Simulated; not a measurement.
# CH2I (SMILES [CH2]I): U-wB97M-V/STO-3G

Aim: the electronic atomisation energy of CH2I at U-wB97M-V/STO-3G, from 4 runs. 

The calculation is run with an electronic-structure code.

51 further runs of the same task are left out: 6 that didn't finish, 45 set aside as unsound or not needed.

## Step 1: The system as given

The species is CH2I (4 atoms), meant as a doublet with charge 0. SMILES: `[CH2]I`. Geometry: relaxed at PBE0-D4/def2-TZVP.

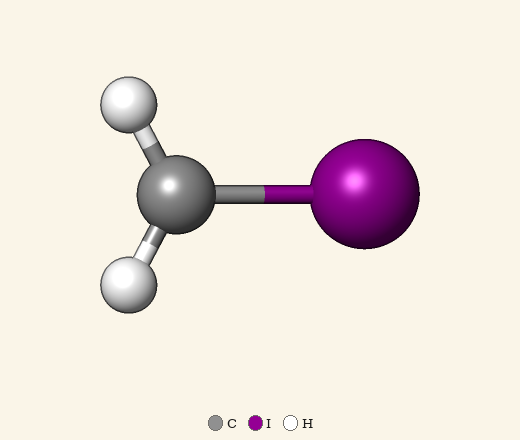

Viewed from a chosen angle; carbon grey, iodine purple, hydrogen white.

## Step 2: The energy at U-wB97M-V/STO-3G

Input file molecule.yaml:

```yaml
crystal:
  periodic: [false, false, false]
  atoms:
    - {symbol: C, position_ang: [-0.070900, -0.169000, -0.184000]}
    - {symbol: I, position_ang: [0.615100, 1.076500, 1.262900]}
    - {symbol: H, position_ang: [-0.769400, 0.220900, -0.907400]}
    - {symbol: H, position_ang: [0.280600, -1.188700, -0.191800]}
basis:
  gaussian:
    orbitals: STO-3G
magnetization:
  spin_polarized: true
  initial_magnetization: 1
hamiltonian:
  xc: {name: wB97M-V}
accuracy: high
```

Command:

```console
$ dft run molecule.yaml --threads 1 --pin off --max-ram 2610MiB --events-out events.jsonl --progress --plain --runs-dir runs
```

Standard output:

```text
Warning: RAYON_NUM_THREADS=1 ignored (pool sized by the plan → 1); use --threads N
Functional definition: wB97M-V
  name "wB97M-V"
  parameter omega = 0.3/bohr
  parameter cx = 0.15
  parameter cx01 = 1.007
  parameter cx10 = 0.259
  parameter css00 = 0.443
  parameter css04 = -1.437
  parameter css10 = -4.535
  parameter css20 = -3.390
  parameter css43 = 4.278
  parameter cos00 = 1.000
  parameter cos10 = 1.358
  parameter cos20 = 2.924
  parameter cos21 = -8.812
  parameter cos60 = -1.390
  parameter cos61 = 9.142
  parameter b = 6.0
  parameter c = 0.01
  gx(w, u) = 1 - cx + cx01*u + cx10*w
  gss(w, u) = css00 + css04*u^4 + css10*w + css20*w^2 + css43*w^4*u^3
  gos(w, u) = cos00 + cos10*w + (cos20 + cos21*u)*w^2 + (cos60 + cos61*u)*w^6
  exchange = spin_sum(e_x_unif_sr(omega)*gx(b97_w, b97_u_x)) + cx*exact_x_sr(omega) + exact_x_lr(omega)
  correlation = spin_sum(e_c_pw_mod_same_spin*gss(b97_w, b97_u_same))
      + integral(e_c_pw_mod_opposite_spin*gos(b97_w_opposite, b97_u_opposite)) + vv10(b, c)
462 factors; integrals over basis functions are off by at most 4.0e-9 eV
124 factors; integrals over basis functions are off by at most 1.0e-9 eV
mean field evaluation 1: about -187532.1665 eV, gradient 6.4e0 eV
mean field evaluation 2: about -187532.5155 eV, gradient 3.4e0 eV
mean field evaluation 4: about -187532.6040 eV, gradient 2.1e-1 eV
mean field evaluation 8: about -187532.5955 eV, gradient 5.2e-3 eV
mean field evaluation 16: about -187532.5955 eV, gradient 2.5e-7 eV
mean field -187532.59545184 eV, -6891.6957686965 hartree, gradient 8.2e-9 eV, S^2 0.754837; 0 other end points of the search recorded, 0 dependent functions left out
reference -187532.59545400 eV, -6891.6957687757 hartree; 31, 30 occupied and 3, 4 virtual orbitals, 462 factors
Total energy: -187532.59545400 eV, -6891.6957687757 hartree
```

Run time: 24 s. Hardware: 1 thread of Arm Neoverse V2, shared host; peak memory 0.51 GiB.

## Step 3: The C atom

Input file job.yaml:

```yaml
crystal:
  periodic: [false, false, false]
  atoms:
    - {symbol: C, position_ang: [0.000000, 0.000000, 0.000000]}
basis:
  gaussian: {orbitals: STO-3G}
magnetization: {spin_polarized: true, initial_magnetization: 2}
hamiltonian: {xc: {name: wB97M-V}}
accuracy: high
```

Command:

```console
$ dft run job.yaml --threads 1 --pin off --max-ram 2610MiB --events-out events.jsonl --progress --plain --runs-dir runs
```

Standard output:

```text
Warning: RAYON_NUM_THREADS=1 ignored (pool sized by the plan → 1); use --threads N
Functional definition: wB97M-V
  name "wB97M-V"
  parameter omega = 0.3/bohr
  parameter cx = 0.15
  parameter cx01 = 1.007
  parameter cx10 = 0.259
  parameter css00 = 0.443
  parameter css04 = -1.437
  parameter css10 = -4.535
  parameter css20 = -3.390
  parameter css43 = 4.278
  parameter cos00 = 1.000
  parameter cos10 = 1.358
  parameter cos20 = 2.924
  parameter cos21 = -8.812
  parameter cos60 = -1.390
  parameter cos61 = 9.142
  parameter b = 6.0
  parameter c = 0.01
  gx(w, u) = 1 - cx + cx01*u + cx10*w
  gss(w, u) = css00 + css04*u^4 + css10*w + css20*w^2 + css43*w^4*u^3
  gos(w, u) = cos00 + cos10*w + (cos20 + cos21*u)*w^2 + (cos60 + cos61*u)*w^6
  exchange = spin_sum(e_x_unif_sr(omega)*gx(b97_w, b97_u_x)) + cx*exact_x_sr(omega) + exact_x_lr(omega)
  correlation = spin_sum(e_c_pw_mod_same_spin*gss(b97_w, b97_u_same))
      + integral(e_c_pw_mod_opposite_spin*gos(b97_w_opposite, b97_u_opposite)) + vv10(b, c)
15 factors; integrals over basis functions are off by at most 9.8e-10 eV
15 factors; integrals over basis functions are off by at most 5.5e-10 eV
mean field evaluation 1: about -1016.3076 eV, gradient 7.9e-10 eV
mean field evaluation 2: about -1016.3078 eV, gradient 7.9e-10 eV
mean field -1016.30781270 eV, -37.3486232384 hartree, gradient 0.0e0 eV, S^2 2.000000; 0 other end points of the search recorded, 0 dependent functions left out
reference -1016.30781374 eV, -37.3486232768 hartree; 4, 2 occupied and 1, 3 virtual orbitals, 15 factors
Total energy: -1016.30781374 eV, -37.3486232768 hartree
```

Wall time 0.9 s (1 thread of Arm Neoverse V2, shared host); peak memory 0.14 GiB.

## Step 4: The H atom, same level

Input file input.yaml:

```yaml
crystal:
  periodic: [false, false, false]
  atoms:
    - {symbol: H, position_ang: [0.000000, 0.000000, 0.000000]}
basis:
  gaussian: {orbitals: STO-3G}
magnetization: {spin_polarized: true, initial_magnetization: 1}
accuracy: high
hamiltonian: {xc: {name: wB97M-V}}
```

Run the same way, it converges to -0.45654 Eh (log not shown).

## Step 5: The I atom, same level

Input file in.yaml:

```yaml
crystal:
  periodic: [false, false, false]
  atoms:
    - {symbol: I, position_ang: [0.000000, 0.000000, 0.000000]}
basis:
  gaussian: {orbitals: STO-3G}
magnetization: {spin_polarized: true, initial_magnetization: 1}
hamiltonian: {xc: {name: wB97M-V}}
accuracy: high
```

Run the same way, it converges to -6852.91434 Eh (log not shown).

## Step 6: Outcome

At U-wB97M-V/STO-3G:

```
                     quantity           value
       molecule: total energy  -6891.69577 Eh
               molecule: ⟨S²⟩           0.755
         C atom: total energy    -37.34862 Eh
                 C atom: ⟨S²⟩           2.000
         H atom: total energy     -0.45654 Eh
                 H atom: ⟨S²⟩           0.750
         I atom: total energy  -6852.91434 Eh
                 I atom: ⟨S²⟩           0.750
electronic atomisation energy       14.142 eV
```

**Reading.** Taking the molecule apart into free atoms costs 14.14 eV (326 kcal/mol), before zero-point energy and without spin-orbit coupling. In a minimal basis such a difference can be off by several eV, whatever the method. Relativity is left out (molecule) although the molecule holds a heavy atom. Relativity is left out (I atom) although the molecule holds a heavy atom.
